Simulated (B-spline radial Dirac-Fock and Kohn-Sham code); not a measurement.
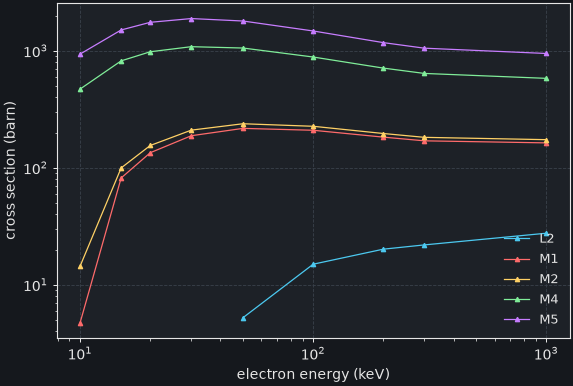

Inner-shell ionisation cross sections by electron impact. It refers to atomic Mt. Level of theory: the relativistic binary-encounter-Bethe model (direct ionisation alone); calculated with a B-spline radial code. The model is low by up to a factor of two for deep shells of heavy atoms.

### Which of the subshells shown has the largest cross section?

M5 (3d5/2): 1880 b near 30 keV.
